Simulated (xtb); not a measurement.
**Ga2H4F2 (SMILES [F+]1[GaH2-][F+][GaH2-]1) at GFN-FF**

Aim: the energy change on altering one bond length of Ga2H4F2 at GFN-FF, from 2 runs. 

The calculation is run with xtb 6.7.1.

12 further runs of the same task are left out: 12 set aside as unsound or not needed.

## 1. The molecule

Ga2H4F2 has 8 atoms, charge 0, and is taken as a singlet. As SMILES, `[F+]1[GaH2-][F+][GaH2-]1`. Geometry: a GFN2-xTB relaxation, a rough one for these elements and not checked as a minimum.

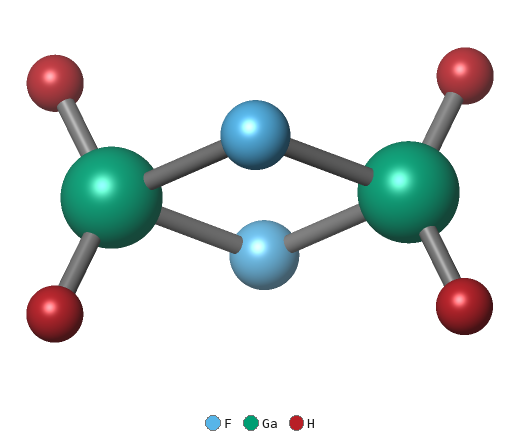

Viewed from a chosen angle; fluorine blue, gallium teal, hydrogen red.

## 2. Energy and forces at GFN-FF

start.xyz reads:

```xyz
8

F     -0.775670     0.049280     0.970150
Ga     0.088560     1.562880    -0.007550
F      0.772610    -0.050490    -0.967760
Ga    -0.087590    -1.560480     0.007220
H     -0.977360     2.209330    -0.894020
H      1.221850     2.100120     0.868300
H      0.979880    -2.211630     0.889030
H     -1.222280    -2.099010    -0.865380
```

On the command line:

```console
$ xtb start.xyz --chrg 0 --grad --gff | tee xtb.out
```

What it wrote (excerpt; [...] marks lines left out):

```text
* xtb version 6.7.1
[...]
         ::                     SUMMARY                     ::
         :::::::::::::::::::::::::::::::::::::::::::::::::::::
         :: total energy              -0.518736067781 Eh    ::
         :: gradient norm              0.110928787711 Eh/a0 ::
         ::.................................................::
         :: bond energy               -0.499847677268 Eh    ::
         :: angle energy               0.006271399535 Eh    ::
         :: torsion energy             0.001343932772 Eh    ::
         :: repulsion energy           0.012159533989 Eh    ::
         :: electrostat energy        -0.035863314779 Eh    ::
         :: dispersion energy         -0.002799842633 Eh    ::
         :: HB energy                  0.000000000000 Eh    ::
         :: XB energy                  0.000000000000 Eh    ::
         :: bonded atm energy         -0.000000099397 Eh    ::
         :: external energy            0.000000000000 Eh    ::
         :: add. restraining           0.000000000000 Eh    ::
         :: total charge               0.000000000000 e     ::
[...]
molecular dipole:
                 x           y           z       tot (Debye)
 q only:        0.001       0.000      -0.001       0.005
           -------------------------------------------------
          | TOTAL ENERGY               -0.518736067781 Eh   |
          | GRADIENT NORM               0.110928787711 Eh/α |
           -------------------------------------------------
########################################################################
[WARNING] Runtime exception occurred
-1- gfnff_setup: Could not read topology file.
########################################################################
[...]
```

Standard error:

```text
normal termination of xtb
```

It took 0.026 s on 1 thread of Intel Xeon Platinum 8375C at 2.90GHz (Ice Lake), shared host.

## 3. The distorted shape, same level

input.inp reads:

```
$chrg 0
$spin 0
$end
```

coord reads:

```
$coord
     -1.768432163591      0.277727379358      1.583324041053  f
     -0.135274154905      3.138016841591     -0.264261190994  ga
      1.157393000645      0.089189403904     -2.078795113121  f
     -0.468149411758     -2.764278147020     -0.236349936133  ga
     -2.149571025666      4.359630294856     -1.939446708691  h
      2.006333564872      4.153253304785      1.390855435260  h
      1.851704834998     -4.179374989006      1.680023216576  h
     -2.612402748110     -3.781952356914     -1.885324952482  h
$end
```

On the command line:

```console
$ xtb --grad -I input.inp --gff -- coord > coord.out
```

What it wrote (excerpt; [...] marks lines left out):

```text
* xtb version 6.7.1
[...]
         ::                     SUMMARY                     ::
         :::::::::::::::::::::::::::::::::::::::::::::::::::::
         :: total energy              -0.515607238939 Eh    ::
         :: gradient norm              0.108912013362 Eh/a0 ::
         ::.................................................::
         :: bond energy               -0.494433601655 Eh    ::
         :: angle energy               0.005931029667 Eh    ::
         :: torsion energy             0.001301152802 Eh    ::
         :: repulsion energy           0.010292735577 Eh    ::
         :: electrostat energy        -0.035908282876 Eh    ::
         :: dispersion energy         -0.002790186479 Eh    ::
         :: HB energy                  0.000000000000 Eh    ::
         :: XB energy                  0.000000000000 Eh    ::
         :: bonded atm energy         -0.000000085976 Eh    ::
         :: external energy            0.000000000000 Eh    ::
         :: add. restraining           0.000000000000 Eh    ::
         :: total charge               0.000000000000 e     ::
[...]
molecular dipole:
                 x           y           z       tot (Debye)
 q only:        0.020      -0.020       0.015       0.081
           -------------------------------------------------
          | TOTAL ENERGY               -0.515607238939 Eh   |
          | GRADIENT NORM               0.108912013362 Eh/α |
           -------------------------------------------------
########################################################################
[WARNING] Runtime exception occurred
-1- gfnff_setup: Could not read topology file.
########################################################################
[...]
```

Standard error:

```text
normal termination of xtb
```

It took 0.026 s on 1 thread of Intel Xeon Platinum 8375C at 2.90GHz (Ice Lake), shared host.

## 4. Outcome

At GFN-FF:

| quantity | value |
| --- | --- |
| first shape: steric energy (arbitrary zero) | -0.51874 Eh |
| first shape: dipole moment (from atomic charges) | 0.01 D |
| first shape: dispersion energy | -7.35 kJ/mol |
| first shape: largest force on an atom | 3.584 eV/Å |
| distorted shape: steric energy (arbitrary zero) | -0.51561 Eh |
| distorted shape: dipole moment (from atomic charges) | 0.08 D |
| distorted shape: dispersion energy | -7.33 kJ/mol |
| distorted shape: largest force on an atom | 3.582 eV/Å |
| energy change with the Ga4–H7 bond stretched from 1.530 to 1.760 Å | 0.085 eV |

What this shows: With the Ga4–H7 bond stretched from 1.530 to 1.760 Å the energy rises by 0.09 eV (8.2 kJ/mol). The first shape isn't relaxed at this level, so the change isn't measured from a minimum. The largest force (first shape) is 3.58 eV/Å: the shape isn't a stationary point for this species at this level.
